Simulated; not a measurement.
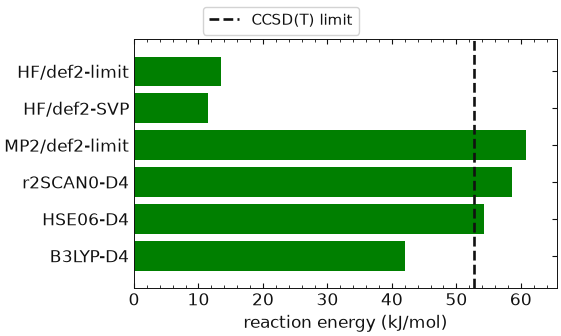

Electronic reaction energy of CH₆AlBO₂Si ([OH][Al]([OH])[CH]1B[SiH2]1) + H₂ ([H][H]) → AlH₃O₂ ([OH][AlH][OH]) + CH₅BSi (B1C[SiH2]1) (SMILES in brackets) at several levels (functionals in def2-TZVPP unless a basis is named), isolated molecules at PBE0-D4 triple-zeta geometries, minima by their frequencies, no zero-point or thermal terms. The line is frozen-core CCSD(T) at the basis limit (MP2 extrapolated from triple and quadruple zeta, plus CCSD(T) less MP2 in a smaller set). The distance of HF/def2-SVP to the limit includes basis error.

Q: What do zero-point energy and temperature add?

A: Zero-point change 14.5 kJ/mol; at 298.15 K and 1 bar the CCSD(T) limit plus thermal terms gives an enthalpy of reaction of 61.3 and a free energy of 49.5 kJ/mol (harmonic PBE0-D4 modes, ideal gas).

Q: Give the values.

A:
```csv
level,kJ/mol,less CCSD(T) limit
HF/def2-limit,13.4,−39.2
HF/def2-SVP,11.4,−41.3
MP2/def2-limit,60.8,8.1
r2SCAN0-D4,58.6,5.9
HSE06-D4,54.2,1.6
B3LYP-D4,42.0,−10.7
CCSD(T) limit,52.7,0.0
```

Note: one conformer of each flexible molecule.
